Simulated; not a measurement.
**Single-point calculation of GdAg**

- system: GdAg (Pm-3m, 2 atoms in the cell)
- method: DFT PBE+U, scalar-relativistic, plane waves, PAW, Ueff = 7 eV on Gd f, spin-polarised

It belongs to a series of runs on one base structure; here: coarse mesh, to find the state of the open shells. Figures and captions count atoms from 1; the log counts them from 0 in places.

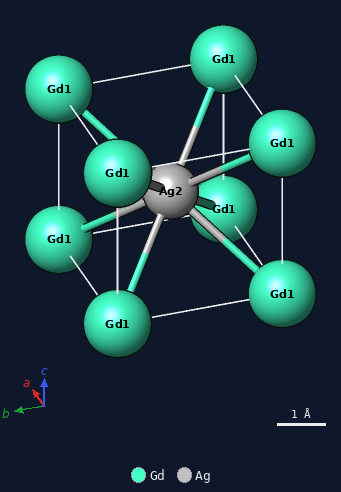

Fig. 1: The input geometry (ball-and-stick view of the cell of the calculation, seen at an oblique angle; atoms are numbered from 1 in the order of the input). An atom can appear more than once, as a periodic image.

The input:
```yaml
crystal:
  lattice:
    - [3.6599976112, 0.0, 0.0]
    - [0.0, 3.6599976112, 0.0]
    - [0.0, 0.0, 3.6599976112]
  atoms:
    - { symbol: Gd, position: [0.0, 0.0, 0.0], spin: 0.5 }
    - { symbol: Ag, position: [0.5, 0.5, 0.5] }
basis:
  ecutwfc: 420
  ecutrho_ratio: 4
kpoints:
  mp_grid: { grid: [4, 4, 4] }
hamiltonian:
  xc: pbe
  hubbard: { sites: [{ species: Gd, l: f, u_eff: 7.0 }] }
scf:
  occupations: { method: gaussian, width: 0.05 }
output:
  forces: true
  stress: true
  eigenvalues: true
  populations: true
  hubbard: { sites: [{ species: Gd, l: f }] }
magnetization:
  spin_polarized: true
```

Launch command:
```bash
dft run input.yaml --threads 4 --pin off --max-ram 9216MiB --backend cpu --events-out ev --progress --plain --runs-dir out
```

Output:
```
Warning: where an SCF of this run starts from atoms to list the orders of its open shells, Gd (site 0, from 0) starts with 6.64 μB on its 4f shell, in the place of the 0.50 μB that the deck gives it: an open f shell starts with all that it can hold by Hund's first rule. To start from spheres of the given moment, type scf.initial_density.shell_occupations: []
Gd: projections on atomic orbitals take those of the free atom [Kr 4d10] 4f7 5s2 5p6 5d1 6s2, of charge +0.00 (hamiltonian.pseudopotentials.projection_atoms); the dataset's partial waves leave at most 2.5e-4 of an orbital's norm unspanned inside its sphere
Ag: projections on atomic orbitals take those of the free atom [Ar 3d10] 4s2 4p6 4d10 5s1, of charge +0.00 (hamiltonian.pseudopotentials.projection_atoms); the dataset's partial waves leave at most 1.2e-5 of an orbital's norm unspanned inside its sphere
band count auto-derived: 25 (N_el = 37.0; filled up to band 19; 23 by the electrons, moments and atoms)
Engine: dft, aarch64-unknown-linux-gnu
Pseudopotentials: kind: paw
Pseudopotential: Gd, paw, valence charge 18, recommended cutoff 420 eV (normal), Gd.paw
Pseudopotential: Ag, paw, valence charge 19, recommended cutoff 420 eV (normal), Ag.paw
Functional definition: PBE
  parameter kappa = 0.804
  parameter beta = 0.06672455060314922
  exchange = pbe_x(kappa = kappa, mu = beta*pi^2/3)
  correlation = pbe_c(beta = beta)
Crystal: 2 atoms, lattice volume = 49.028 Å³
Basis set: ecut = 420 eV, 949 PW (Γ), exchange–correlation on 50×50×50 points (8 copies of the dense FFT grid, shifted against one another)
Bands: 25, of which v1, the nominal top of the filled ones, is band 19 counted from 1 (18 counted from 0)
Symmetry: 48 space group operations
Space group: Pm-3m (ITA 221), of the structure as read, at distance tolerance 3.7e-5 Å
Magnetic group: BNS 221.92 (UNI 1594), of the structure as read, at distance tolerance 3.7e-5 Å
k-points: 10 of 64
Non-local potential: Gd, projectors of the file, l = 0: 3, l = 1: 2, l = 2: 2, l = 3: 3
Non-local potential: Ag, projectors of the file, l = 0: 3, l = 1: 2, l = 2: 2, l = 3: 1
PAW form: soft (Blöchl's): semilocal exchange-correlation on the pseudo side does not see the compensation charge
PAW one-centre angular grid: Gd, 590 points (default); XC on 64 Gauss nodes
PAW one-centre angular grid: Ag, 590 points (default); XC on 64 Gauss nodes
Initial density: superposition of atomic densities (chi_scale 0.1, normalization cell)
Starting moments: Σ|m| = 0.5 μB on 1 of 2 sites
Initial wavefunctions: pseudopotential atomic-orbital guess
Functional: x = pbe(κ = 0.804, μ = 0.2195149727645171), c = pbe(β = 0.06672455060314922)
SCF iter   1: F=—  HF=-16913.333227 eV  |F-HF|=—  |Δ(HF+E_count)|=         —  Δρ=4.37e-2 (↑3.85e-2 ↓4.37e-2)  dr2=3.49e0  dr2_m=9.85e-2  M=7.065 μB ∫|m|=7.068 μB  β_m=0.30  ethr=3.10e-3  ⟨swp⟩=4.7  Hψ=1797  notcnv=0
Mixer restart at iter 1: flushing history
preconditioner: auto → Resta (q_TF=auto, 2.603 Å⁻¹)  ε∞=10.8  [insulator: Δε(μ)=0.059 eV  Ē_g=8.786 eV  σ=0.050 eV  W_gap=0.59  n_scr=18 (ndim 8)  ℏωp=27.6 eV  f_vac=0.000  D(μ)=4.97/eV (n_scr^D=80)  ε∞_Penn≈10.8]
spin=Collinear: Resta preconditioning applied to the charge; magnetization (m = ρ↑ − ρ↓) channel mixes plain (no charge-response kernel on spin).
SCF iter   2: F=—  HF=-16917.618611 eV  |F-HF|=—  |Δ(HF+E_count)|=    4.29e0  Δρ=2.97e-2 (↑1.55e-2 ↓2.97e-2)  dr2=6.12e-1  dr2_m=1.23e-1  M=7.239 μB ∫|m|=7.240 μB  β_m=0.59  ethr=3.10e-3  ⟨swp⟩=2.0  Hψ=947  notcnv=0  defer=14
preconditioner: auto → Kerker (q_TF=auto, 2.603 Å⁻¹)  [metal: Δε(μ)=0.012 eV  Ē_g=9.549 eV  σ=0.050 eV  W_gap=0.14  n_scr=18 (ndim 8)  ℏωp=27.6 eV  f_vac=0.000  D(μ)=6.19/eV (n_scr^D=80)]
spin=Collinear: Kerker preconditioning applied to the charge; magnetization (m = ρ↑ − ρ↓) channel mixes plain (no charge-response kernel on spin).
SCF iter   3: F=—  HF=-16922.984021 eV  |F-HF|=—  |Δ(HF+E_count)|=    5.37e0  Δρ=2.16e-2 (↑1.16e-2 ↓2.16e-2)  dr2=2.08e-1  dr2_m=8.75e-2  M=7.718 μB ∫|m|=7.720 μB  β_m=0.67  ethr=1.66e-3  ⟨swp⟩=3.0  Hψ=1115  notcnv=0  defer=17
SCF iter   4: F=—  HF=-16923.312976 eV  |F-HF|=—  |Δ(HF+E_count)|=   3.29e-1  Δρ=3.82e-3 (↑2.19e-3 ↓3.82e-3)  dr2=2.32e-2  dr2_m=8.57e-4  M=7.719 μB ∫|m|=7.724 μB  β_m=0.71  ethr=5.61e-4  ⟨swp⟩=2.8  Hψ=912  notcnv=0  defer=17
SCF iter   5: F=—  HF=-16923.310572 eV  |F-HF|=—  |Δ(HF+E_count)|=   2.40e-3  Δρ=2.10e-3 (↑1.09e-3 ↓2.10e-3)  dr2=7.41e-3  dr2_m=2.69e-4  M=7.719 μB ∫|m|=7.725 μB  β_m=0.86  ethr=6.28e-5  ⟨swp⟩=2.1  Hψ=936  notcnv=0  defer=30
SCF iter   6: F=—  HF=-16923.309456 eV  |F-HF|=—  |Δ(HF+E_count)|=   1.12e-3  Δρ=9.80e-4 (↑9.15e-4 ↓9.80e-4)  dr2=1.02e-3  dr2_m=2.02e-5  M=7.719 μB ∫|m|=7.726 μB  β_m=0.74  ethr=2.00e-5  ⟨swp⟩=2.4  Hψ=901  notcnv=0  defer=30
SCF iter   7: F=—  HF=-16923.309354 eV  |F-HF|=—  |Δ(HF+E_count)|=   1.01e-4  Δρ=4.29e-4 (↑2.15e-4 ↓4.29e-4)  dr2=1.03e-4  dr2_m=1.27e-5  M=7.719 μB ∫|m|=7.726 μB  β_m=0.87  ethr=2.75e-6  ⟨swp⟩=2.0  Hψ=884  notcnv=0  defer=30
SCF iter   8: F=—  HF=-16923.309413 eV  |F-HF|=—  |Δ(HF+E_count)|=   5.89e-5  Δρ=5.60e-5 (↑4.26e-5 ↓5.60e-5)  dr2=4.43e-6  dr2_m=1.00e-7  M=7.719 μB ∫|m|=7.725 μB  β_m=0.93  ethr=2.78e-7  ⟨swp⟩=2.0  Hψ=622  notcnv=0  defer=30
SCF iter   9: F=—  HF=-16923.309415 eV  |F-HF|=—  |Δ(HF+E_count)|=   2.09e-6  Δρ=1.96e-5 (↑1.39e-5 ↓1.96e-5)  dr2=2.99e-7  dr2_m=4.58e-8  M=7.719 μB ∫|m|=7.725 μB  β_m=0.95  ethr=1.20e-8  ⟨swp⟩=2.1  Hψ=827  notcnv=0  defer=30
SCF iter  10: F=-16923.309415 eV  HF=-16923.309415 eV  |F-HF|=2.14e-8  |Δ(HF+E_count)|=   2.13e-7  Δρ=7.07e-6 (↑4.03e-6 ↓7.07e-6)  dr2=2.99e-8  dr2_m=6.91e-9  M=7.719 μB ∫|m|=7.725 μB  ethr=2.70e-10  ⟨swp⟩=6.4  Hψ=2469  notcnv=0
SCF 1 converged in 10 iterations: F = -16923.309415 eV  dr2 = 2.99e-8
  greatest PAW one-centre occupation: 1.001 electrons in one spin orbital (limit 2), on the Ag atom at site 1 (counted from 0), in its partial waves of l = 0
```

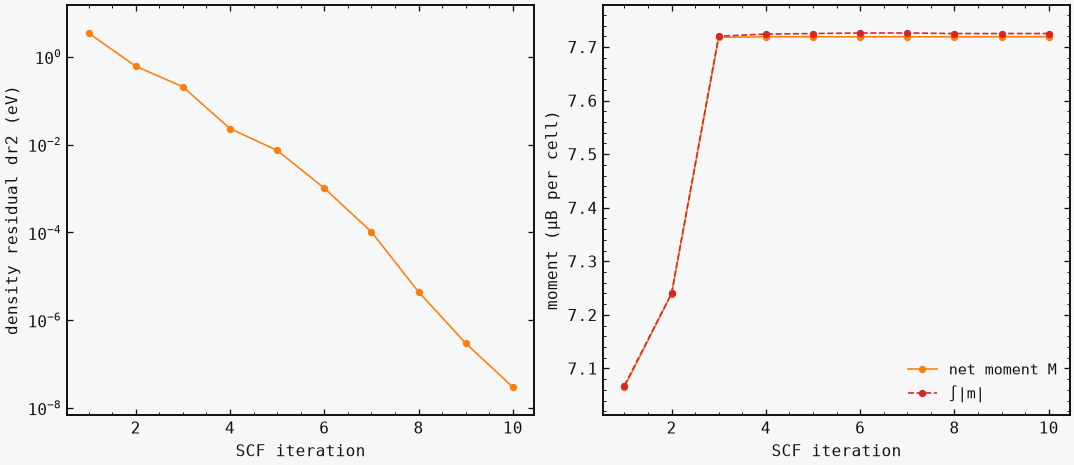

Fig. 2: Convergence of the self-consistent field: density residual dr2 and magnetic moment against the SCF iteration. The residual falls at every step. The net moment goes from 7.1 to 7.7 μB per cell.

```
SCF converged after 10 iterations
Magnetization: 7.7188 μB (22.3594 up, 14.6406 down)
Absolute magnetization: 7.7295 μB (∫|ρ↑−ρ↓|, with the PAW one-centre terms)
Spin contamination: 0.0098 ħ² per cell (⟨S²⟩ above its minimum at these occupations)
Per-site moments (μB) at R_I (Å): [(7.3363466624145435, 1.307480999999444), (0.05974906849510333, 1.307480999999444)]
Free energy (F): -16923.309415 eV
Harris-Foulkes:  -16923.309415 eV  (|F-HF|=2.14e-8)
Internal energy: -16923.306285 eV  (E = F + TS)
E sigma→0 (E₀):  -16923.307850 eV
Entropy (-TS):   -0.003130 eV (-1.565 meV/atom)
Fermi energy:    14.734352 eV
--- Per-component energies (eV) ---
  E_band       = -320.021161
  E_kinetic    = 932.304197
  E_local      = -4506.707462  (includes V_loc(G=0)·N_el)
  E_nonlocal   = 362.580865
  E_hartree    = 1958.507654
  E_xc         = -419.888047
  E_vxc        = -490.039628  (∫ρ·V_xc dr)
  E_hubbard    = 0.040591  (on-site DFT+U / exact-exchange correction)
  E_vhub       = -24.443108  (the Hubbard potential's part of the band-sum identity)
  E_paw        = -10347.823240  (= ΣΔE_a)
  E_vpaw       = -510.720620  (= ΣTr[D̂ρ^β])
  E_aug_tail   = 0.000305  (compensation charges beyond the density's cutoff)
  E_ewald      = -4902.321147
  E_smearing   = -0.003130  (= −TS)
  E_closure    = 0.000000  (closes the sum)
  Σ components = -16923.309415   (vs F -16923.309415, Δ=0.00e0)
--- Forces (eV/Å), atoms counted from 1 ---
  atom   1  Gd    -0.00000000    -0.00000000    -0.00000000
  atom   2  Ag     0.00000000    -0.00000000    -0.00000000
  max |Σ_I F_I| component: 8.68e-30 eV/Å
--- Stress (GPa, compression-positive) ---
        0.615593      -0.000000       0.000000
        0.000000       0.615593       0.000000
        0.000000       0.000000       0.615593
  P = ⅓ Tr σ = 0.6156 GPa (6.156 kbar)
--- Band table (eV; the first three rows and the last of 20) ---
  k-point 0 ↑: bands = ["-77.8971", "-41.3489", "-41.3489", "-41.3489", "-31.1679", "-8.3879", "-8.3879", "-8.3879", "5.6183", "5.6183", "5.6183", "5.6354", "5.6354", "5.6354", "5.6623", "8.1850", "9.1043", "9.1043", "9.8880", "9.8880", "9.8880", "14.6090", "14.6090", "18.5846", "18.5846"]
  k-point 1 ↑: bands = ["-77.8971", "-41.3509", "-41.3487", "-41.3487", "-31.1592", "-8.5607", "-8.3754", "-8.3754", "5.5957", "5.6032", "5.6216", "5.6216", "5.6480", "5.6512", "5.6512", "9.0912", "9.2830", "9.4683", "9.8600", "9.8600", "9.9570", "14.3922", "14.4135", "16.7324", "16.7324"]
  k-point 2 ↑: bands = ["-77.8971", "-41.3529", "-41.3485", "-41.3485", "-31.1502", "-8.7272", "-8.3630", "-8.3630", "5.5735", "5.5737", "5.6189", "5.6189", "5.6339", "5.6726", "5.6726", "9.4774", "9.6435", "9.8370", "9.8370", "10.0272", "11.2687", "12.2413", "14.1958", "15.7754", "15.7754"]
  k-point 9 ↓: bands = ["-77.8681", "-41.3254", "-41.3254", "-41.3254", "-27.8822", "-6.2354", "-6.2354", "-6.2354", "9.6546", "9.6546", "9.6546", "10.3589", "10.3589", "13.4278", "13.4278", "13.4278", "16.1103", "17.9238", "17.9238", "17.9238", "18.0264", "18.0264", "18.0264", "18.5938", "21.3613"]
Occupation matrices written to [file]
--- Löwdin populations: 2 sites ---
  site symbol       q [e]    m [muB]
     0     Gd     18.1777     7.7122
     1     Ag     18.6701     0.0043
  spilling = 0.004112 (of n_electrons = 37.000000)
--- Occupation matrices: 1 shell (run DFT+U table (all-electron-ortho-atomic); ε = 3.69e-3) ---
  Gd0 f_4F: site group Oh (m-3m)
  Gd0 f_4F up     Tr n = 6.9977  λ = 1.000 1.000 1.000 1.000 1.000 1.000 1.000  [7× z3 0.14 (T1u 0.43) T1u(0.43)]
  Gd0 f_4F dn     Tr n = 0.0093  λ = 0.001 0.001 0.001 0.002 0.002 0.002 0.002  [7× z3 0.14 (T1u 0.43) T1u(0.43)]
  Tr n, λ and their labels are of the run-group-symmetrised matrices; stabiliser: 48 of 96 elements of G0×{1,Θ} (closed), max defect 3.9e-15 at τ = 7.8e-4
```

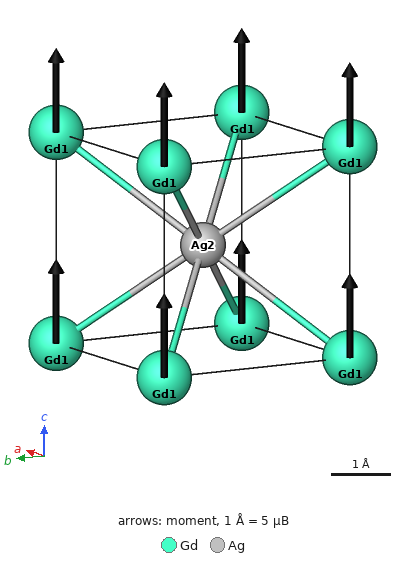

Fig. 3: Magnetic moments of the sites as black arrows (ball-and-stick view of the cell of the calculation, seen at an oblique angle; atoms are numbered from 1 in the order of the input); small moments hardly show. The run is collinear, so the axis drawn is arbitrary. Site moments: Gd1 (7.34 μB); Ag2 (0.06 μB). They are counted near the atoms and needn't add up to the moment of the cell.

Key numbers:

| quantity | value |
| --- | --- |
| outcome | converged |
| space group (tolerance 0.01 Å) | Pm-3m (221) |
| electrons treated | 37 |
| free energy | −16923.3094 eV |
| Fermi energy | 14.734 eV |
| gap on the k-point mesh | none (metallic) |
| net moment of the cell | 7.72 μB |
| integrated absolute moment | 7.73 μB |
| pressure | 0.62 GPa |
| largest force (length of the vector) | under 0.001 eV/Å |
| hardware | 4 threads of Arm Neoverse V2, 24 GiB of memory available, shared host |
| wall time | 1.3 s (CPU time 3.9 s) |
| peak memory | 0.39 GiB |

Remarks:

DFT+U on an f shell has many self-consistent states, and spin–orbit coupling is left out here.
